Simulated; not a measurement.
# Run report: LaScF, single-point calculation

- system: LaScF (P4/mmm, 3 atoms in the cell)
- method: DFT PBE, scalar-relativistic, plane waves, PAW, spin-polarised

The structure was made by a generator, so it may or may not be a known phase.

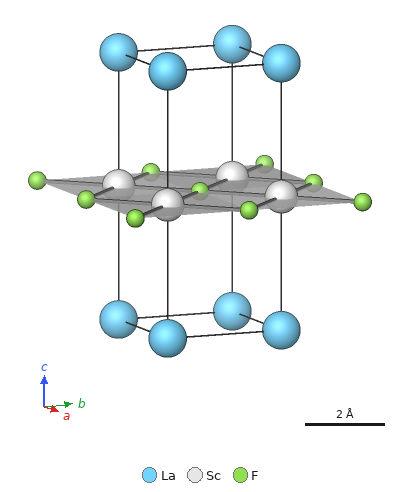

The input geometry (polyhedral view of the cell of the calculation, seen slightly off an axis; polyhedra are completed across the faces of the cell).

Input
```yaml
crystal:
  lattice:
    - [3.1571363226, 0.0, 0.0]
    - [0.0, 3.1571363226, 0.0]
    - [0.0, 0.0, 6.9080204626]
  atoms:
    - { symbol: La, position: [0.0, 0.0, 0.0] }
    - { symbol: Sc, position: [0.0, 0.0, 0.5], spin: 1.0 }
    - { symbol: F, position: [0.5, 0.5, 0.5] }
basis:
  ecutwfc: 420
kpoints:
  mp_grid: { grid: [6, 6, 4] }
hamiltonian:
  xc: pbe
scf:
  occupations: { method: gaussian, width: 0.1 }
  lower_state_search: "off"
output:
  forces: true
  stress: true
  eigenvalues: true
  populations: true
magnetization:
  spin_polarized: true
```

Run as:
```bash
dft run input.yaml --threads 1 --pin off --max-ram 2560MiB --backend cpu --events-out ev --progress --plain --runs-dir out
```

Log
```
La: projections on atomic orbitals take those of the free atom [Kr 4d10] 4f0 5s2 5p6 5d1 6s2, of charge +0.00 (hamiltonian.pseudopotentials.projection_atoms); the dataset's partial waves leave at most 1.9e-5 of an orbital's norm unspanned inside its sphere
Engine: dft, x86_64-unknown-linux-gnu
Pseudopotentials: kind: paw
Pseudopotential: La, paw, valence charge 11, recommended cutoff 420 eV (normal), La.paw
Pseudopotential: Sc, paw, valence charge 11, recommended cutoff 420 eV (normal), Sc.paw
Pseudopotential: F, paw, valence charge 7, recommended cutoff 420 eV (normal), F.paw
Functional definition: PBE
  parameter kappa = 0.804
  parameter beta = 0.06672455060314922
  exchange = pbe_x(kappa = kappa, mu = beta*pi^2/3)
  correlation = pbe_c(beta = beta)
Crystal: 3 atoms, lattice volume = 68.856 Å³
Basis set: ecut = 420 eV, 1359 PW (Γ), exchange–correlation on 48×48×96 points (8 copies of the dense FFT grid, shifted against one another)
Bands: 19, of which v1, the nominal top of the filled ones, is band 15 counted from 1 (14 counted from 0)
Symmetry: 16 space group operations
Space group: P4/mmm (ITA 123), of the structure as read, at distance tolerance 4.1e-5 Å
Magnetic group: BNS 123.339 (UNI 999), of the structure as read, at distance tolerance 4.1e-5 Å
k-points: 30 of 144
Non-local potential: La, projectors of the file, l = 0: 3, l = 1: 2, l = 2: 2, l = 3: 3
Non-local potential: Sc, projectors of the file, l = 0: 3, l = 1: 2, l = 2: 3, l = 3: 1
Non-local potential: F, projectors of the file, l = 0: 2, l = 1: 2, l = 2: 1
PAW form: soft (Blöchl's): semilocal exchange-correlation on the pseudo side does not see the compensation charge
PAW one-centre angular grid: La, 590 points (default); XC on 64 Gauss nodes
PAW one-centre angular grid: Sc, 590 points (default); XC on 64 Gauss nodes
PAW one-centre angular grid: F, 110 points (default); XC on 64 Gauss nodes
Initial density: superposition of atomic densities (chi_scale 0.1, normalization cell, long waves kept (reshape's long-wave potential 0.92 eV rms))
Starting moments: Σ|m| = 1 μB on 1 of 3 sites
Initial wavefunctions: pseudopotential atomic-orbital guess
Functional: x = pbe(κ = 0.804, μ = 0.2195149727645171), c = pbe(β = 0.06672455060314922)
SCF iter   1: F=—  HF=-9265.011923 eV  |F-HF|=—  |Δ(HF+E_count)|=         —  Δρ=4.14e-1 (↑4.14e-1 ↓4.10e-1)  dr2=1.18e3  dr2_m=5.73e-1  M=0.012 μB ∫|m|=0.037 μB  β_m=0.30  ethr=3.10e-3  ⟨swp⟩=5.5  Hψ=5002  notcnv=0
preconditioner: auto → Kerker (q_TF=auto, 2.362 Å⁻¹)  [metal: Δε(μ)=0.078 eV  Ē_g=11.311 eV  σ=0.100 eV  W_gap=0.41  n_scr=16 (ndim 8)  ℏωp=22.4 eV  f_vac=0.000  D(μ)=12.60/eV (n_scr^D=220)]
spin=Collinear: Kerker preconditioning applied to the charge; magnetization (m = ρ↑ − ρ↓) channel mixes plain (no charge-response kernel on spin).
SCF iter   2: F=—  HF=-9208.639545 eV  |F-HF|=—  |Δ(HF+E_count)|=    5.64e1  Δρ=1.16e-1 (↑1.16e-1 ↓1.12e-1)  dr2=4.26e1  dr2_m=2.68e-1  M=0.088 μB ∫|m|=0.103 μB  β_m=0.30  ethr=3.10e-3  ⟨swp⟩=9.1  Hψ=7275  notcnv=0  defer=9
SCF iter   3: F=—  HF=-9202.359886 eV  |F-HF|=—  |Δ(HF+E_count)|=    6.28e0  Δρ=7.36e-2 (↑7.36e-2 ↓7.06e-2)  dr2=2.54e1  dr2_m=1.25e-1  M=0.136 μB ∫|m|=0.151 μB  β_m=0.30  ethr=3.10e-3  ⟨swp⟩=5.8  Hψ=3398  notcnv=0  defer=11
SCF iter   4: F=—  HF=-9196.079914 eV  |F-HF|=—  |Δ(HF+E_count)|=    6.28e0  Δρ=6.07e-2 (↑5.56e-2 ↓6.07e-2)  dr2=9.32e0  dr2_m=1.58e-2  M=0.258 μB ∫|m|=0.310 μB  β_m=0.30  ethr=3.10e-3  ⟨swp⟩=6.7  Hψ=4348  notcnv=0  defer=16
SCF iter   5: F=—  HF=-9195.865675 eV  |F-HF|=—  |Δ(HF+E_count)|=   2.14e-1  Δρ=3.30e-2 (↑3.30e-2 ↓2.69e-2)  dr2=8.37e0  dr2_m=4.11e-2  M=0.133 μB ∫|m|=0.145 μB  β_m=0.30  ethr=3.10e-3  ⟨swp⟩=6.5  Hψ=3828  notcnv=0  defer=3
SCF iter   6: F=—  HF=-9194.972897 eV  |F-HF|=—  |Δ(HF+E_count)|=   8.93e-1  Δρ=2.68e-2 (↑2.68e-2 ↓2.63e-2)  dr2=2.04e0  dr2_m=1.19e-2  M=0.189 μB ∫|m|=0.201 μB  β_m=0.30  ethr=3.10e-3  ⟨swp⟩=6.6  Hψ=4046  notcnv=0  defer=11
SCF iter   7: F=—  HF=-9194.935823 eV  |F-HF|=—  |Δ(HF+E_count)|=   3.71e-2  Δρ=1.85e-2 (↑1.48e-2 ↓1.85e-2)  dr2=1.31e0  dr2_m=4.70e-3  M=0.165 μB ∫|m|=0.195 μB  β_m=0.30  ethr=3.10e-3  ⟨swp⟩=7.3  Hψ=4337  notcnv=0  defer=5
SCF iter   8: F=—  HF=-9195.128305 eV  |F-HF|=—  |Δ(HF+E_count)|=   1.92e-1  Δρ=1.90e-2 (↑1.81e-2 ↓1.90e-2)  dr2=1.41e0  dr2_m=3.69e-3  M=0.155 μB ∫|m|=0.177 μB  β_m=0.30  ethr=3.10e-3  ⟨swp⟩=5.9  Hψ=3181  notcnv=0  defer=6
SCF iter   9: F=—  HF=-9194.866109 eV  |F-HF|=—  |Δ(HF+E_count)|=   2.62e-1  Δρ=1.08e-2 (↑1.01e-2 ↓1.08e-2)  dr2=5.92e-1  dr2_m=2.35e-3  M=0.145 μB ∫|m|=0.166 μB  β_m=0.30  ethr=3.10e-3  ⟨swp⟩=4.3  Hψ=2275  notcnv=0  defer=11
Mixer restart at iter 9: flushing history
spin-set hold released at iteration 9 (site moments contracting): the magnetisation degrees of freedom join the quasi-Newton model from the next iteration; the mixer history was flushed
SCF iter  10: F=—  HF=-9194.788547 eV  |F-HF|=—  |Δ(HF+E_count)|=   7.76e-2  Δρ=6.93e-3 (↑6.93e-3 ↓6.53e-3)  dr2=1.45e-1  dr2_m=1.08e-3  M=0.163 μB ∫|m|=0.176 μB  β_m=0.50  ethr=2.04e-3  ⟨swp⟩=5.4  Hψ=1997  notcnv=0  defer=15
SCF iter  11: F=—  HF=-9194.743428 eV  |F-HF|=—  |Δ(HF+E_count)|=   4.51e-2  Δρ=1.65e-3 (↑1.59e-3 ↓1.65e-3)  dr2=7.85e-3  dr2_m=1.31e-4  M=0.169 μB ∫|m|=0.180 μB  β_m=0.54  ethr=5.01e-4  ⟨swp⟩=6.3  Hψ=3150  notcnv=0  defer=19
SCF iter  12: F=—  HF=-9194.740976 eV  |F-HF|=—  |Δ(HF+E_count)|=   2.45e-3  Δρ=5.71e-4 (↑5.71e-4 ↓5.36e-4)  dr2=2.01e-3  dr2_m=2.81e-5  M=0.168 μB ∫|m|=0.180 μB  β_m=0.62  ethr=2.71e-5  ⟨swp⟩=4.1  Hψ=2772  notcnv=0  defer=15
SCF iter  13: F=—  HF=-9194.740942 eV  |F-HF|=—  |Δ(HF+E_count)|=   3.35e-5  Δρ=2.92e-4 (↑2.72e-4 ↓2.92e-4)  dr2=2.98e-4  dr2_m=7.35e-6  M=0.165 μB ∫|m|=0.178 μB  β_m=0.67  ethr=6.94e-6  ⟨swp⟩=2.0  Hψ=1525  notcnv=0  defer=10
SCF iter  14: F=—  HF=-9194.740930 eV  |F-HF|=—  |Δ(HF+E_count)|=   1.26e-5  Δρ=1.41e-4 (↑1.34e-4 ↓1.41e-4)  dr2=1.16e-4  dr2_m=1.73e-6  M=0.164 μB ∫|m|=0.178 μB  β_m=0.84  ethr=1.03e-6  ⟨swp⟩=2.9  Hψ=2058  notcnv=0  defer=9
SCF iter  15: F=—  HF=-9194.740932 eV  |F-HF|=—  |Δ(HF+E_count)|=   2.57e-6  Δρ=6.87e-5 (↑6.87e-5 ↓5.85e-5)  dr2=3.44e-5  dr2_m=3.99e-7  M=0.160 μB ∫|m|=0.176 μB  β_m=0.92  ethr=4.01e-7  ⟨swp⟩=2.0  Hψ=1281  notcnv=0  defer=7
SCF iter  16: F=—  HF=-9194.740924 eV  |F-HF|=—  |Δ(HF+E_count)|=   8.09e-6  Δρ=2.09e-5 (↑2.09e-5 ↓1.92e-5)  dr2=1.33e-7  dr2_m=2.26e-7  M=0.158 μB ∫|m|=0.176 μB  β_m=0.96  ethr=1.19e-7  ⟨swp⟩=1.6  Hψ=1287  notcnv=0  defer=8
SCF iter  17: F=—  HF=-9194.740925 eV  |F-HF|=—  |Δ(HF+E_count)|=   1.02e-6  Δρ=1.68e-5 (↑1.68e-5 ↓1.55e-5)  dr2=3.30e-7  dr2_m=1.48e-7  M=0.156 μB ∫|m|=0.176 μB  β_m=0.96  ethr=3.45e-10  ⟨swp⟩=12.7  Hψ=8508  notcnv=0
SCF iter  18: F=—  HF=-9194.740927 eV  |F-HF|=—  |Δ(HF+E_count)|=   1.60e-6  Δρ=1.19e-5 (↑1.00e-5 ↓1.19e-5)  dr2=1.57e-7  dr2_m=6.43e-8  M=0.152 μB ∫|m|=0.177 μB  β_m=0.98  ethr=4.60e-10  ⟨swp⟩=2.8  Hψ=2083  notcnv=0
iter 19 did not close the SCF: its close was put off for a magnetic moment that had not settled (scf_convergence_deferred on its scf_iter line)
SCF iter  19: F=-9194.740928 eV  HF=-9194.740928 eV  |F-HF|=9.49e-8  |Δ(HF+E_count)|=   1.03e-6  Δρ=9.22e-6 (↑8.16e-6 ↓9.22e-6)  dr2=2.26e-8  dr2_m=4.35e-8  M=0.149 μB ∫|m|=0.178 μB  β_m=0.99  ethr=3.45e-10  ⟨swp⟩=6.7  Hψ=5528  notcnv=0
iter 20 did not close the SCF: its close was put off for a magnetic moment that had not settled (scf_convergence_deferred on its scf_iter line)
SCF iter  20: F=-9194.740929 eV  HF=-9194.740928 eV  |F-HF|=5.14e-8  |Δ(HF+E_count)|=   4.79e-7  Δρ=8.84e-6 (↑6.50e-6 ↓8.84e-6)  dr2=3.91e-8  dr2_m=3.60e-8  M=0.148 μB ∫|m|=0.180 μB  β_m=0.99  ethr=7.78e-11  ⟨swp⟩=2.0  Hψ=4295  notcnv=0
iter 21 did not close the SCF: its close was put off for a magnetic moment that had not settled (scf_convergence_deferred on its scf_iter line)
SCF iter  21: F=-9194.740930 eV  HF=-9194.740930 eV  |F-HF|=2.48e-8  |Δ(HF+E_count)|=   1.07e-6  Δρ=6.95e-6 (↑5.54e-6 ↓6.95e-6)  dr2=1.58e-8  dr2_m=2.17e-8  M=0.144 μB ∫|m|=0.184 μB  β_m=1.00  ethr=7.78e-11  ⟨swp⟩=3.9  Hψ=5575  notcnv=0
iter 22 did not close the SCF: its close was put off for a magnetic moment that had not settled (scf_convergence_deferred on its scf_iter line)
SCF iter  22: F=-9194.740930 eV  HF=-9194.740930 eV  |F-HF|=4.05e-9  |Δ(HF+E_count)|=   2.91e-7  Δρ=5.63e-6 (↑5.63e-6 ↓4.90e-6)  dr2=1.69e-8  dr2_m=1.09e-8  M=0.143 μB ∫|m|=0.186 μB  β_m=1.00  ethr=5.44e-11  ⟨swp⟩=2.2  Hψ=4420  notcnv=0
iter 23 did not close the SCF: its close was put off for a magnetic moment that had not settled (scf_convergence_deferred on its scf_iter line)
SCF iter  23: F=-9194.740930 eV  HF=-9194.740930 eV  |F-HF|=6.56e-9  |Δ(HF+E_count)|=   2.30e-7  Δρ=1.78e-6 (↑1.78e-6 ↓1.45e-6)  dr2=9.71e-9  dr2_m=6.09e-10  M=0.141 μB ∫|m|=0.189 μB  β_m=1.00  ethr=5.44e-11  ⟨swp⟩=3.1  Hψ=5310  notcnv=0
iter 24 did not close the SCF: its close was put off for a magnetic moment that had not settled (scf_convergence_deferred on its scf_iter line)
SCF iter  24: F=-9194.740930 eV  HF=-9194.740930 eV  |F-HF|=1.92e-9  |Δ(HF+E_count)|=   2.38e-9  Δρ=5.80e-7 (↑5.65e-7 ↓5.80e-7)  dr2=2.35e-9  dr2_m=7.20e-11  M=0.141 μB ∫|m|=0.190 μB  β_m=1.00  ethr=3.35e-11  ⟨swp⟩=1.8  Hψ=3306  notcnv=0
SCF iter  25: F=-9194.740930 eV  HF=-9194.740930 eV  |F-HF|=2.00e-11  |Δ(HF+E_count)|=  3.86e-10  Δρ=1.63e-7 (↑1.34e-7 ↓1.63e-7)  dr2=6.32e-11  dr2_m=7.59e-12  M=0.141 μB ∫|m|=0.190 μB  ethr=8.10e-12  ⟨swp⟩=1.6  Hψ=3075  notcnv=0
SCF 1 converged in 25 iterations: F = -9194.740930 eV  dr2 = 6.32e-11
  greatest PAW one-centre occupation: 0.998 electrons in one spin orbital (limit 2), on the Sc atom at site 1 (counted from 0), in its partial waves of l = 0
```

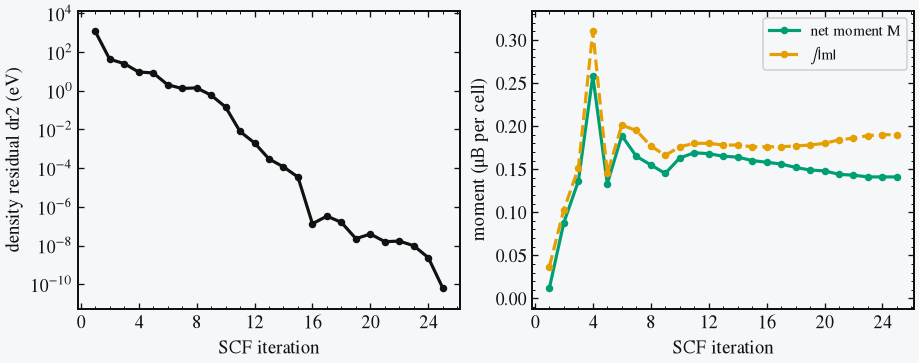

Convergence of the self-consistent field: density residual dr2 and magnetic moment against the SCF iteration. The residual comes down, with one marked jump up, by a factor of about 2.5, at step 17. The net moment goes from 0.0 to 0.1 μB per cell.

```
SCF converged after 25 iterations
Magnetization: 0.1410 μB (14.5705 up, 14.4295 down)
Absolute magnetization: 0.1902 μB (∫|ρ↑−ρ↓|, with the PAW one-centre terms)
Spin contamination: 0.0271 ħ² per cell (⟨S²⟩ above its minimum at these occupations)
Per-site moments (μB) at R_I (Å): [(-0.007346251432496143, 1.3023187330725001), (0.08005902840995695, 0.9208784074218379), (0.003644424426788319, 0.9208784074218379)]
Free energy (F): -9194.740930 eV
Harris-Foulkes:  -9194.740930 eV  (|F-HF|=2.00e-11)
Internal energy: -9194.718937 eV  (E = F + TS)
E sigma→0 (E₀):  -9194.729934 eV
Entropy (-TS):   -0.021993 eV (-7.331 meV/atom)
Fermi energy:    10.441903 eV
--- Per-component energies (eV) ---
  E_band       = -243.227312
  E_kinetic    = 664.726963
  E_local      = -2169.717991  (includes V_loc(G=0)·N_el)
  E_nonlocal   = 252.565964
  E_hartree    = 817.472599
  E_xc         = -324.199529
  E_vxc        = -380.137042  (∫ρ·V_xc dr)
  E_paw        = -6572.532965  (= ΣΔE_a)
  E_vpaw       = -245.612615  (= ΣTr[D̂ρ^β])
  E_aug_tail   = 0.002073  (compensation charges beyond the density's cutoff)
  E_ewald      = -1863.036051
  E_smearing   = -0.021993  (= −TS)
  E_closure    = 0.000000  (closes the sum)
  Σ components = -9194.740930   (vs F -9194.740930, Δ=0.00e0)
--- Forces (eV/Å), atoms counted from 1 ---
  atom   1  La    -0.00000000     0.00000000     0.00000000
  atom   2  Sc    -0.00000000     0.00000000     0.00000000
  atom   3  F      0.00000000     0.00000000     0.00000000
  max |Σ_I F_I| component: 3.94e-30 eV/Å
--- Stress (GPa, compression-positive) ---
        0.082104       0.000000       0.000000
        0.000000       0.082104       0.000000
        0.000000       0.000000       0.017599
  P = ⅓ Tr σ = 0.0606 GPa (0.606 kbar)
--- Band table (eV; the first three rows and the last of 60) ---
  k-point 0 ↑: bands = ["-40.0467", "-22.5886", "-18.6140", "-18.6140", "-18.6125", "-16.1909", "-6.2503", "-4.8796", "-4.8796", "2.5778", "2.5778", "2.7286", "7.5749", "9.1539", "9.2899", "9.5479", "11.7026", "11.8022", "12.0142"]
  k-point 1 ↑: bands = ["-40.0467", "-22.5890", "-18.6140", "-18.6140", "-18.6112", "-16.1910", "-6.2567", "-4.8797", "-4.8797", "2.5777", "2.5777", "2.6947", "8.0009", "9.2049", "9.3109", "9.4864", "11.0249", "11.6849", "12.0227"]
  k-point 2 ↑: bands = ["-40.0467", "-22.5895", "-18.6140", "-18.6140", "-18.6099", "-16.1911", "-6.2630", "-4.8798", "-4.8798", "2.5774", "2.5774", "2.6624", "8.7330", "9.2964", "9.3086", "9.3722", "10.0676", "11.5726", "12.0311"]
  k-point 29 ↓: bands = ["-39.8820", "-21.8172", "-18.7883", "-18.7883", "-18.4753", "-16.1160", "-7.1411", "-7.1411", "-5.4889", "2.0567", "2.0567", "3.0770", "7.9485", "10.4913", "10.4913", "10.9059", "10.9059", "11.6907", "11.8691"]
--- Löwdin populations: 3 sites ---
  site symbol       q [e]    m [muB]
     0     La     11.2219    -0.0134
     1     Sc     10.2737     0.1520
     2      F      7.4437     0.0010
  spilling = 0.002095 (of n_electrons = 29.000000)
```

File populations.tsv
```
# site	symbol	l	j	q_up	q_dn
# orbitals = lowdin
# n_electrons = 29.000000
# spilling = 0.002095
# projection_atom_La: [Kr 4d10] 4f0 5s2 5p6 5d1 6s2
0	La	0_5S	-	0.932025	0.932248
0	La	0_6S	-	0.320126	0.321614
0	La	1_5P	-	2.900215	2.900495
0	La	2_5D	-	1.366937	1.375188
0	La	3_4F	-	0.084925	0.088077
1	Sc	0_3S	-	0.983463	0.983439
1	Sc	0_4S	-	0.277519	0.270733
1	Sc	1_3P	-	2.992729	2.992555
1	Sc	2_3D	-	0.959132	0.814106
2	F	0_2S	-	0.937059	0.937011
2	F	1_2P	-	2.785292	2.784347
```

Summary

| quantity | value |
| --- | --- |
| outcome | converged |
| space group (tolerance 0.01 Å) | P4/mmm (123) |
| electrons treated | 29 |
| free energy | −9194.7409 eV |
| Fermi energy | 10.442 eV |
| gap on the k-point mesh | none (metallic) |
| net moment of the cell | 0.14 μB |
| integrated absolute moment | 0.19 μB |
| pressure | 0.06 GPa |
| largest force (length of the vector) | under 0.001 eV/Å |
| hardware | 1 thread of Intel Xeon @ 2.50GHz (Skylake/Cascade Lake), 189 GiB of memory available, shared host |
| wall time | 35 s |
| peak memory | 0.43 GiB |
